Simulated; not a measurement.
# Lattice dynamics of ZrOs (Pm-3m)

Task: relax ZrOs (Pm-3m), then find its harmonic phonons.

Calculated with an electronic-structure code; DFT PBEsol, scalar-relativistic, plane waves, PAW; PAW set soft_1.

### 1. Set-up

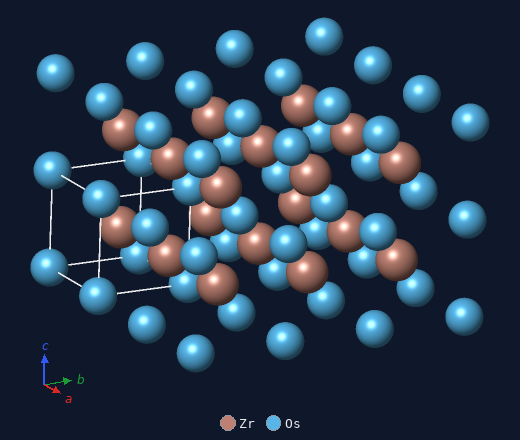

The starting structure, seen slightly off an axis (zirconium pink, osmium blue). 3×3×2 cells are drawn. Some periodic images of atoms are drawn too.

### 2. Relaxation

Harmonic phonons are second derivatives at a point where the forces vanish, and they are wanted at zero stress, so atoms and cell are relaxed first.

Input file input.yaml:

```yaml
crystal:
  lattice:
    - [3.263, 0.0, 0.0]
    - [0.0, 3.263, 0.0]
    - [0.0, 0.0, 3.263]
  atoms:
    - { symbol: Zr, position: [0.5, 0.5, 0.5] }
    - { symbol: Os, position: [0.0, 0.0, 0.0] }
kpoints:
  mp_grid: { grid: [14, 14, 14] }
hamiltonian:
  xc: pbesol
  pseudopotentials: { kind: paw, paw: { folder: soft_1 }, xc_functional: pbe }
scf:
  occupations: { method: gaussian, width: 0.1 }
output:
  forces: true
  stress: true
  eigenvalues: true
  write_density: true
  write_potential: true
  elf: true
  volumetric_format: npy
relax:
  adjacent_minimum: "off"
  f_tol: 0.005
  max_steps: 80
  cell: { stress_tol: 0.05 }
```

Started as:

```bash
$ dft run input.yaml --threads 4 --pin off --max-ram 10240MiB --backend cpu --events-out ev --progress --plain --runs-dir out
```

Numbers of over 12 decimals in the logs are rounded to 6 here.

What it wrote:

```text
Engine: dft, aarch64-unknown-linux-gnu
Pseudopotentials: kind: paw
Pseudopotential: Zr, paw, valence charge 12, recommended cutoff 420 eV (normal), soft_1/Zr.paw
Pseudopotential: Os, paw, valence charge 16, recommended cutoff 420 eV (normal), soft_1/Os.paw
Functional definition: PBEsol
  exchange = pbesol_x
  correlation = pbesol_c
Crystal: 2 atoms, lattice volume = 34.742 Å³
Basis set: ecut = 420 eV, 691 PW (Γ), exchange–correlation on 48×48×48 points (8 copies of the dense FFT grid, shifted against one another)
Bands: 18, of which v1, the nominal top of the filled ones, is band 14 counted from 1 (13 counted from 0)
Symmetry: 48 space group operations
Space group: Pm-3m (ITA 221), of the structure as read, at distance tolerance 3.3e-5 Å
k-points: 120 of 2744
Non-local potential: Zr, projectors of the file, l = 0: 3, l = 1: 2, l = 2: 2, l = 3: 1
Non-local potential: Os, projectors of the file, l = 0: 3, l = 1: 2, l = 2: 2, l = 3: 1
PAW form: soft (Blöchl's): semilocal exchange-correlation on the pseudo side does not see the compensation charge
PAW frozen core: Zr, regenerated for the run's functional, and the local potential with it (the file was generated under x = pbe(κ = 0.804, μ = 0.219515), c = pbe(β = 0.066725))
PAW frozen core: Os, regenerated for the run's functional, and the local potential with it (the file was generated under x = pbe(κ = 0.804, μ = 0.219515), c = pbe(β = 0.066725))
PAW one-centre angular grid: Zr, 590 points (default); XC on 64 Gauss nodes
PAW one-centre angular grid: Os, 590 points (default); XC on 64 Gauss nodes
Initial density: superposition of atomic densities (chi_scale 0.1, normalization cell, long waves kept (reshape's long-wave potential 0.00 eV rms))
Initial wavefunctions: pseudopotential atomic-orbital guess
Functional: x = pbesol(κ = 0.804, μ = 0.123457), c = pbesol(β = 0.046)
SCF iter   1: F=—  HF=-15383.456464 eV  |F-HF|=—  |Δ(HF+E_count)|=         —  Δρ=1.26e-1  dr2=9.20e0  ethr=3.10e-3  ⟨swp⟩=4.2  Hψ=8750  notcnv=0
preconditioner: auto → none  [metal: Δε(μ)=0.016 eV  Ē_g=5.099 eV  σ=0.100 eV  W_gap=0.09  n_scr=6 (ndim 8)  ℏωp=21.8 eV  f_vac=0.000  D(μ)=0.63/eV (n_scr^D=0)  sad-step TF]
SCF iter   2: F=—  HF=-15382.688194 eV  |F-HF|=—  |Δ(HF+E_count)|=   7.68e-1  Δρ=8.52e-2  dr2=4.56e0  ethr=3.10e-3  ⟨swp⟩=2.2  Hψ=3763  notcnv=0
SCF iter   3: F=—  HF=-15382.040304 eV  |F-HF|=—  |Δ(HF+E_count)|=   6.48e-1  Δρ=9.76e-3  dr2=3.03e-2  ethr=3.10e-3  ⟨swp⟩=2.1  Hψ=3386  notcnv=0  defer=1
SCF iter   4: F=—  HF=-15382.035561 eV  |F-HF|=—  |Δ(HF+E_count)|=   4.74e-3  Δρ=1.59e-3  dr2=8.03e-4  ethr=1.08e-4  ⟨swp⟩=1.4  Hψ=3134  notcnv=0  defer=3
SCF iter   5: F=—  HF=-15382.035310 eV  |F-HF|=—  |Δ(HF+E_count)|=   2.51e-4  Δρ=2.76e-4  dr2=1.21e-5  ethr=2.87e-6  ⟨swp⟩=2.0  Hψ=3711  notcnv=0  defer=3
SCF iter   6: F=—  HF=-15382.035312 eV  |F-HF|=—  |Δ(HF+E_count)|=   2.00e-6  Δρ=3.79e-5  dr2=1.57e-7  ethr=4.32e-8  ⟨swp⟩=2.0  Hψ=3719  notcnv=0  defer=3
SCF iter   7: F=-15382.035312 eV  HF=-15382.035312 eV  |F-HF|=1.18e-8  |Δ(HF+E_count)|=   6.41e-8  Δρ=7.52e-6  dr2=1.51e-8  ethr=3.57e-10  ⟨swp⟩=8.1  Hψ=13299  notcnv=0
SCF 1 converged in 7 iterations: F = -15382.035312 eV  dr2 = 1.51e-8
  greatest PAW one-centre occupation: 1.000 electrons in one spin orbital (limit 2), on the Os atom at site 1 (counted from 0), in its partial waves of l = 0
relax step   1: F+E_penalty+E_count = -15382.03531212 eV  Δ(F+E_penalty+E_count) = +0.000e0 eV  max|allowed force component| = 7.757e-30 eV/Å  Δτ_max = 0.0000 Å  P = -3.171 GPa  Ω = 34.742 Å³  (7 SCF iters, dr2 threshold 1.00e-7 eV, accepted)
Crystal: 2 atoms, lattice volume = 32.740 Å³
Basis set: ecut = 420 eV, 619 PW (Γ), exchange–correlation on 48×48×48 points (8 copies of the dense FFT grid, shifted against one another)
Initial density: handed on by an earlier stage of this run
Initial wavefunctions: those handed on with the density
iter 1 solved again at ethr=1.33e-4 eV; its pass at ethr=3.10e-3 eV (dr2=3.73e-2 eV) is discarded
SCF iter   1: F=—  HF=-15381.994842 eV  |F-HF|=—  |Δ(HF+E_count)|=         —  Δρ=7.24e-3  dr2=3.23e-2  ethr=1.33e-4  ⟨swp⟩=1.0  Hψ=12294  notcnv=0
preconditioner: auto → none  [metal: Δε(μ)=0.021 eV  Ē_g=13.337 eV  σ=0.100 eV  W_gap=0.12  n_scr=6 (ndim 8)  ℏωp=27.5 eV  f_vac=0.000  D(μ)=0.55/eV (n_scr^D=0)]
SCF iter   2: F=—  HF=-15381.990676 eV  |F-HF|=—  |Δ(HF+E_count)|=   4.17e-3  Δρ=2.61e-3  dr2=3.98e-3  ethr=1.15e-4  ⟨swp⟩=1.5  Hψ=2227  notcnv=0
SCF iter   3: F=—  HF=-15381.990104 eV  |F-HF|=—  |Δ(HF+E_count)|=   5.73e-4  Δρ=3.54e-4  dr2=3.35e-5  ethr=1.42e-5  ⟨swp⟩=2.0  Hψ=2418  notcnv=0
SCF iter   4: F=—  HF=-15381.990114 eV  |F-HF|=—  |Δ(HF+E_count)|=   1.00e-5  Δρ=5.42e-5  dr2=4.53e-7  ethr=1.20e-7  ⟨swp⟩=2.0  Hψ=2711  notcnv=0
iter 5 did not close the SCF: its close was put off for the readings that it lacked (scf_convergence_deferred on its scf_iter line)
SCF iter   5: F=-15381.990114 eV  HF=-15381.990114 eV  |F-HF|=1.16e-9  |Δ(HF+E_count)|=   8.38e-8  Δρ=6.16e-6  dr2=4.56e-9  ethr=1.62e-9  ⟨swp⟩=2.4  Hψ=3651  notcnv=0
SCF iter   6: F=-15381.990114 eV  HF=-15381.990114 eV  |F-HF|=3.82e-11  |Δ(HF+E_count)|=  1.04e-10  Δρ=7.45e-7  dr2=8.42e-11  ethr=1.63e-11  ⟨swp⟩=4.3  Hψ=11422  notcnv=0
the search or the solves at the SCF's close seem to have found levels that the self-consistency loop had missed (the run counts 1). By its estimate they hold under 1e-12 electrons; where the run keeps them, the occupations were computed again with them
SCF 2 converged in 6 iterations: F = -15381.990114 eV  dr2 = 8.42e-11
relax step   2: F+E_penalty+E_count = -15381.99011368 eV  Δ(F+E_penalty+E_count) = +4.520e-2 eV  max|allowed force component| = 8.152e-30 eV/Å  Δτ_max = 0.0000 Å  P = +11.174 GPa  Ω = 32.740 Å³  energy of the carried Pulay correction = +4.741e-4 eV  (6 SCF iters, dr2 threshold 2.00e-7 eV, rejected (line search))
Crystal: 2 atoms, lattice volume = 34.279 Å³
iter 1 solved again at ethr=6.84e-5 eV; its pass at ethr=3.10e-3 eV (dr2=1.92e-2 eV) is discarded
SCF iter   1: F=—  HF=-15382.043503 eV  |F-HF|=—  |Δ(HF+E_count)|=         —  Δρ=5.72e-3  dr2=2.17e-2  ethr=6.84e-5  ⟨swp⟩=1.0  Hψ=12122  notcnv=0
preconditioner: auto → none  [metal: Δε(μ)=0.067 eV  Ē_g=13.129 eV  σ=0.100 eV  W_gap=0.36  n_scr=6 (ndim 8)  ℏωp=26.9 eV  f_vac=0.000  D(μ)=0.25/eV (n_scr^D=0)]
SCF iter   2: F=—  HF=-15382.040709 eV  |F-HF|=—  |Δ(HF+E_count)|=   2.79e-3  Δρ=2.01e-3  dr2=2.55e-3  ethr=6.84e-5  ⟨swp⟩=1.6  Hψ=2244  notcnv=0
SCF iter   3: F=—  HF=-15382.040350 eV  |F-HF|=—  |Δ(HF+E_count)|=   3.59e-4  Δρ=2.68e-4  dr2=1.74e-5  ethr=9.10e-6  ⟨swp⟩=2.0  Hψ=2434  notcnv=0
SCF iter   4: F=—  HF=-15382.040356 eV  |F-HF|=—  |Δ(HF+E_count)|=   5.97e-6  Δρ=4.86e-5  dr2=4.00e-7  ethr=6.23e-8  ⟨swp⟩=2.1  Hψ=2716  notcnv=0
SCF iter   5: F=—  HF=-15382.040359 eV  |F-HF|=—  |Δ(HF+E_count)|=   3.42e-6  Δρ=5.98e-6  dr2=5.51e-9  ethr=1.43e-9  ⟨swp⟩=2.3  Hψ=3453  notcnv=0
SCF iter   6: F=—  HF=-15382.040359 eV  |F-HF|=—  |Δ(HF+E_count)|=  8.37e-11  Δρ=8.04e-7  dr2=6.08e-11  ethr=1.97e-11  ⟨swp⟩=2.0  Hψ=3693  notcnv=0
SCF iter   7: F=-15382.040359 eV  HF=-15382.040359 eV  |F-HF|=9.09e-12  |Δ(HF+E_count)|=  9.09e-12  Δρ=1.03e-7  dr2=4.07e-12  ethr=1.00e-12  ⟨swp⟩=5.0  Hψ=9228  notcnv=0
SCF 3 converged in 7 iterations: F = -15382.040359 eV  dr2 = 4.07e-12
relax step   3: F+E_penalty+E_count = -15382.04035946 eV  Δ(F+E_penalty+E_count) = -5.047e-3 eV  max|allowed force component| = 1.052e-29 eV/Å  Δτ_max = 0.0000 Å  P = -0.213 GPa  Ω = 34.279 Å³  energy of the carried Pulay correction = +1.073e-4 eV  (7 SCF iters, accepted)
[...]
relax step   4: F+E_penalty+E_count = -15382.04038831 eV  Δ(F+E_penalty+E_count) = -2.885e-5 eV  max|allowed force component| = 2.104e-30 eV/Å  Δτ_max = 0.0000 Å  P = -0.001 GPa  Ω = 34.247 Å³  energy of the carried Pulay correction = +1.147e-4 eV  (6 SCF iters, dr2 threshold 1.13e-7 eV, accepted)
Initial wavefunctions: pseudopotential atomic-orbital guess (no wavefunctions were taken with the density)
iter 1 solved again at ethr=2.01e-8 eV; its pass at ethr=3.10e-3 eV (dr2=5.64e-6 eV) is discarded
SCF iter   1: F=—  HF=-15382.040263 eV  |F-HF|=—  |Δ(HF+E_count)|=         —  Δρ=2.30e-5  dr2=3.25e-8  ethr=2.01e-8  ⟨swp⟩=3.0  Hψ=15570  notcnv=0
SCF iter   2: F=—  HF=-15382.040270 eV  |F-HF|=—  |Δ(HF+E_count)|=   7.17e-6  Δρ=1.08e-5  dr2=5.63e-9  ethr=1.16e-10  ⟨swp⟩=2.1  Hψ=3773  notcnv=0
SCF iter   3: F=—  HF=-15382.040270 eV  |F-HF|=—  |Δ(HF+E_count)|=   3.97e-9  Δρ=1.46e-6  dr2=1.51e-10  ethr=2.01e-11  ⟨swp⟩=3.0  Hψ=3713  notcnv=0
iter 4 did not close the SCF: its close was put off for the readings that it lacked (scf_convergence_deferred on its scf_iter line)
SCF iter   4: F=-15382.040270 eV  HF=-15382.040270 eV  |F-HF|=0.00e0  |Δ(HF+E_count)|=  1.42e-10  Δρ=2.64e-7  dr2=1.09e-11  ethr=1.00e-12  ⟨swp⟩=2.0  Hψ=3807  notcnv=0
iter 5 did not close the SCF: its close was put off for the readings that it lacked (scf_convergence_deferred on its scf_iter line)
SCF iter   5: F=-15382.040270 eV  HF=-15382.040270 eV  |F-HF|=1.82e-12  |Δ(HF+E_count)|=  1.82e-12  Δρ=3.22e-8  dr2=2.92e-13  ethr=1.00e-12  ⟨swp⟩=1.0  Hψ=2160  notcnv=0
iter 6 did not close the SCF: its close was put off for the readings that it lacked (scf_convergence_deferred on its scf_iter line)
SCF iter   6: F=-15382.040270 eV  HF=-15382.040270 eV  |F-HF|=9.09e-12  |Δ(HF+E_count)|=  3.64e-12  Δρ=3.23e-9  dr2=2.30e-15  ethr=1.00e-12  ⟨swp⟩=1.0  Hψ=2160  notcnv=0
iter 7 did not close the SCF: its close was put off for the readings that it lacked (scf_convergence_deferred on its scf_iter line)
SCF iter   7: F=-15382.040270 eV  HF=-15382.040270 eV  |F-HF|=3.64e-12  |Δ(HF+E_count)|=  3.64e-12  Δρ=7.99e-10  dr2=3.09e-16  ethr=1.00e-12  ⟨swp⟩=1.0  Hψ=2160  notcnv=0
SCF iter   8: F=-15382.040270 eV  HF=-15382.040270 eV  |F-HF|=0.00e0  |Δ(HF+E_count)|=  1.82e-12  Δρ=2.06e-10  dr2=1.79e-17  ethr=1.00e-12  ⟨swp⟩=2.0  Hψ=5656  notcnv=0
SCF 5 converged in 8 iterations: F = -15382.040270 eV  dr2 = 1.79e-17
relax step   5: F+E_penalty+E_count = -15382.04027023 eV  Δ(F+E_penalty+E_count) = +1.181e-4 eV  max|allowed force component| = 9.861e-31 eV/Å  Δτ_max = 0.0000 Å  P = +0.001 GPa  Ω = 34.247 Å³  stress off target by 1.47e-3 GPa  SCF on the basis re-selected at this cell (its energy is not comparable with the rows above)  (8 SCF iters)
basis re-selected at this cell: Δ(F+E_penalty+E_count) = +1.181e-4 eV, ΔP = +0.002 GPa vs the last step (what re-selecting the basis moved, of the pressure what is left beyond the Pulay correction that the steps carried, after the strain that the cell walked since its last selection, with what the two solves' SCF thresholds leave and, on support functions, any second-order correction that the steps lacked; it is no m [...]
SCF converged after 8 iterations
Free energy (F): -15382.040270 eV
Harris-Foulkes:  -15382.040270 eV  (|F-HF|=0.00e0)
Internal energy: -15382.038870 eV  (E = F + TS)
E sigma→0 (E₀):  -15382.039570 eV
Entropy (-TS):   -0.001400 eV (-0.700 meV/atom)
Fermi energy:    19.976246 eV
--- Per-component energies (eV) ---
  E_band       = -178.074186
  E_kinetic    = 810.196295
  E_local      = -1629.034440  (includes V_loc(G=0)·N_el)
  E_nonlocal   = 276.784253
  E_hartree    = 570.773515
  E_xc         = -387.084350
  E_vxc        = -429.484283  (∫ρ·V_xc dr)
  E_paw        = -11825.136592  (= ΣΔE_a)
  E_vpaw       = -348.083474  (= ΣTr[D̂ρ^β])
  E_aug_tail   = 0.000433  (compensation charges beyond the density's cutoff)
  E_ewald      = -3198.951704
  E_core_change = 0.413719  (= ΣΔE_core)
  E_smearing   = -0.001400  (= −TS)
  E_closure    = -0.000000  (closes the sum)
  Σ components = -15382.040270   (vs F -15382.040270, Δ=0.00e0)
--- Forces (eV/Å), atoms counted from 1 ---
  atom   1  Zr    -0.00000000     0.00000000     0.00000000
  atom   2  Os     0.00000000     0.00000000    -0.00000000
  max |Σ_I F_I| component: 2.24e-30 eV/Å
--- Stress (GPa, compression-positive) ---
        0.001469      -0.000000      -0.000000
       -0.000000       0.001469      -0.000000
       -0.000000      -0.000000       0.001469
  P = ⅓ Tr σ = 0.0015 GPa (0.015 kbar)
--- Band table (eV; the first three rows and the last of 120) ---
  k-point 0: bands = [... 10 lower, 14.7203, 18.4160, 18.4160, 18.4160, 22.1926, 22.1926, 25.3334, 25.3334]
  k-point 1: bands = [... 10 lower, 14.8131, 18.4022, 18.4022, 18.4517, 22.0402, 22.2445, 24.8322, 24.8322]
  k-point 2: bands = [... 10 lower, 15.0762, 18.3680, 18.3680, 18.5554, 21.6180, 22.3780, 23.9015, 23.9015]
  k-point 119: bands = [... 10 lower, 17.1222, 17.8407, 17.8407, 17.8407, 20.6516, 20.6516, 23.9896, 25.3850]
--- Relaxed structure (4 steps of the walk, 3 accepted, 1 SCFs on fresh bases) ---
  F+E_penalty+E_count = -15382.04027023 eV   max|allowed force component| = 9.861e-31 eV/Å   (the final SCF, on the basis selected at the relaxed cell)
  cell:  # Å, volume = 34.2466 Å³
    - [3.247424, 0, 0]
    - [0, 3.247424, 0.0]
    - [0, 0.0, 3.247424]
  atoms:
    - { symbol: Zr, position: [0.5, 0.5, 0.5] }
    - { symbol: Os, position: [0, 0, 0] }
```

Elapsed: 10 s, on 4 threads of Arm Neoverse N1, shared host; peak memory 0.39 GiB; 37 s of CPU time.

Step by step:

| step | energy less that of the first step (eV) | largest force component (eV/Å) | pressure (GPa) | volume (Å³) |
| --- | --- | --- | --- | --- |
| 1 | 0.0000 | 0.0000 | -3.17 | 34.74 |
| 2 | 0.0452 | 0.0000 | 11.17 | 32.74 |
| 3 | -0.0050 | 0.0000 | -0.21 | 34.28 |
| 4 | -0.0051 | 0.0000 | 0.00 | 34.25 |
| 5* | -0.0050 | 0.0000 | 0.00 | 34.25 |

Relaxation steps marked * repeat the geometry before them on a plane-wave basis chosen anew for their cell, so energy and pressure can jump there. Relaxation step 2 was tried and not accepted.

The run keeps the 48 symmetry operations that it works with, so distortions that break them were not tested.

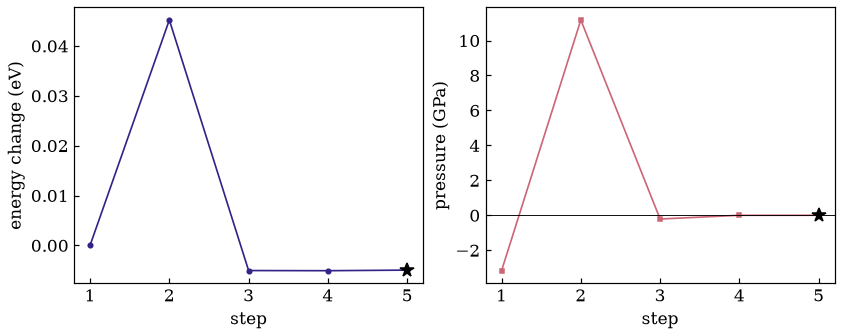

Energy and pressure along the relaxation. Stars mark steps on a basis chosen anew.

| conventional cell, symmetrised | before | after | change |
| --- | --- | --- | --- |
| a (Å) | 3.263 | 3.247 | -0.5 % |
| b (Å) | 3.263 | 3.247 | -0.5 % |
| c (Å) | 3.263 | 3.247 | -0.5 % |
| volume (Å³/atom) | 17.37 | 17.12 | -1.4 % |

The relaxed structure:

```cif
data_structure
_symmetry_space_group_name_H-M 'P 1'
_symmetry_Int_Tables_number 1
_cell_length_a 3.2474
_cell_length_b 3.2474
_cell_length_c 3.2474
_cell_angle_alpha 90.000
_cell_angle_beta 90.000
_cell_angle_gamma 90.000
_cell_volume 34.25
loop_
_atom_site_label
_atom_site_type_symbol
_atom_site_fract_x
_atom_site_fract_y
_atom_site_fract_z
_atom_site_occupancy
Zr1 Zr 0.50000 0.50000 0.50000 1
Os2 Os 0.00000 0.00000 0.00000 1
```

This step gave:

```
pressure          : 0.001469 GPa
volume per atom   : 17.12 Å³
gap on the k-mesh : 0 eV
```

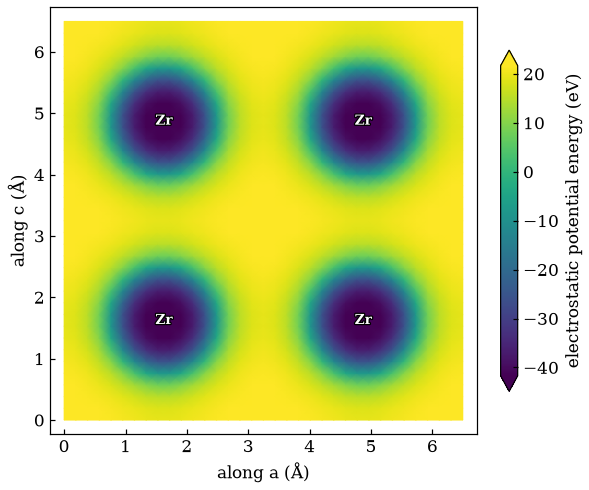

Electrostatic potential energy in the ac plane at fractional y = 0.500, with atoms of Zr within 0.2 Å of it. With pseudopotentials it is smooth inside the atoms' cores, unlike the true potential.

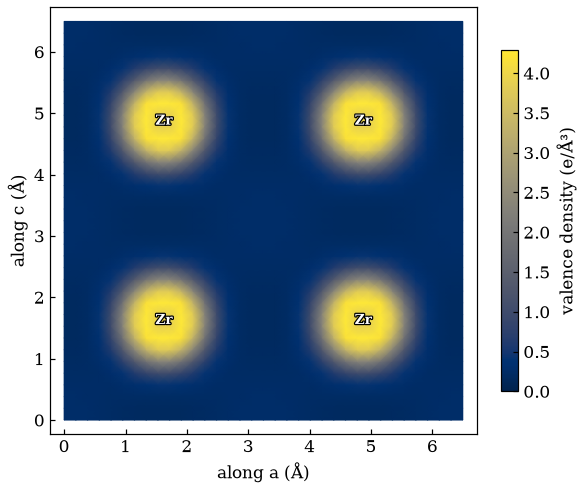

Valence density in the ac plane at fractional y = 0.500, with atoms of Zr within 0.2 Å of it. It is the smooth field of the valence electrons, not physical close to the nuclei.

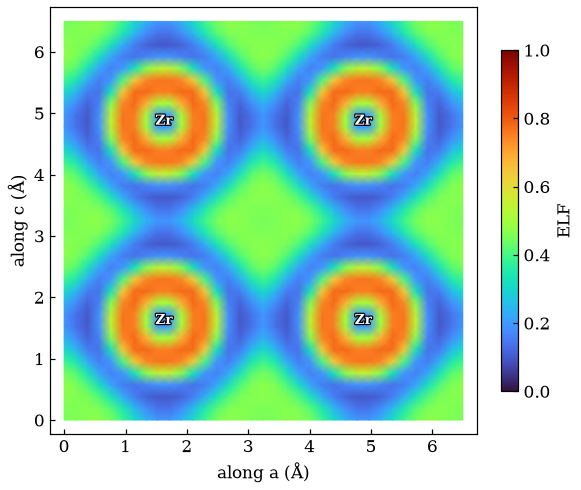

ELF in the ac plane at fractional y = 0.500, with atoms of Zr within 0.2 Å of it. It is the smooth field of the valence electrons, not physical close to the nuclei.

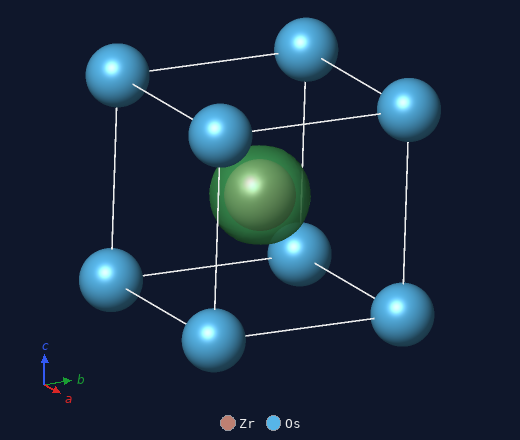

Surface of ELF = 0.71.

In this step the volume went from 17.37 to 17.12 Å³/atom.

### 3. Relaxing to small forces for the phonons

Phonons need a cell at rest on their own settings, so the relaxation is repeated with tight tolerances on forces and stress, using the mesh and the filling of the phonon run that follows.

Input file input.yaml:

```yaml
crystal:
  lattice:
    - [3.247424316, 0.0, 0.0]
    - [0.0, 3.247424316, 0.0]
    - [0.0, 0.0, 3.247424316]
  atoms:
    - { symbol: Zr, position: [0.5, 0.5, 0.5] }
    - { symbol: Os, position: [0.0, 0.0, 0.0] }
kpoints:
  mp_grid: { grid: [16, 16, 16] }
hamiltonian:
  xc: pbesol
  pseudopotentials: { kind: paw, paw: { folder: soft_1 }, xc_functional: pbe }
scf:
  occupations: { method: methfessel_paxton, width: 0.2 }
output:
  forces: true
  stress: true
  eigenvalues: true
relax:
  adjacent_minimum: "off"
  f_tol: 0.001
  max_steps: 60
  cell: { stress_tol: 0.01 }
```

What it wrote:

```text
[...]
Crystal: 2 atoms, lattice volume = 34.247 Å³
Basis set: ecut = 420 eV, 691 PW (Γ), exchange–correlation on 48×48×48 points (8 copies of the dense FFT grid, shifted against one another)
Bands: 18, of which v1, the nominal top of the filled ones, is band 14 counted from 1 (13 counted from 0)
Symmetry: 48 space group operations
[...]
k-points: 165 of 4096
[...]
k-point 164: bands = [... 10 lower, 17.1259, 17.8452, 17.8452, 17.8452, 20.6548, 20.6548, 23.9945, 25.3932]
--- Relaxed structure (3 steps of the walk, 2 accepted, 1 SCFs on fresh bases) ---
[...]
cell:  # Å, volume = 34.2400 Å³
    - [3.247216, 0.0, 0.0]
    - [0.0, 3.247216, 0.0]
    - [0.0, 0.0, 3.247216]
  atoms:
    - { symbol: Zr, position: [0.500000, 0.500000, 0.500000] }
    - { symbol: Os, position: [0, 0.0, 0.0] }
[key lines of the parts left out:]
SCF converged after 4 iterations
Free energy (F): -15382.036532 eV
Fermi energy:    19.954505 eV
P = ⅓ Tr σ = -0.0001 GPa (-0.001 kbar)
```

It took 9.4 s on 4 threads; peak memory 0.41 GiB; 35 s of CPU time.

Little changed from the start: no atom moved by 0.005 Å and no cell edge by 0.1 %.

Numbers from this step:

| Property | Result |
| --- | --- |
| pressure | -6.77e-5 GPa |

The forces vanish by symmetry and the pressure is 0.000 GPa, within the tolerances set. The cell now holds 17.12 Å³/atom.

(Continued in part 2 of 2.)

[Logs are printed without paths, hosts, clocks, repeated set-up lines and the standing remarks that a program may print on its own settings, such as how far it seeks lower states.]

[Hosts, paths, dates, database ids (printed as entryN), source tags and the programs' standing remarks are cut or masked in the printed files.]
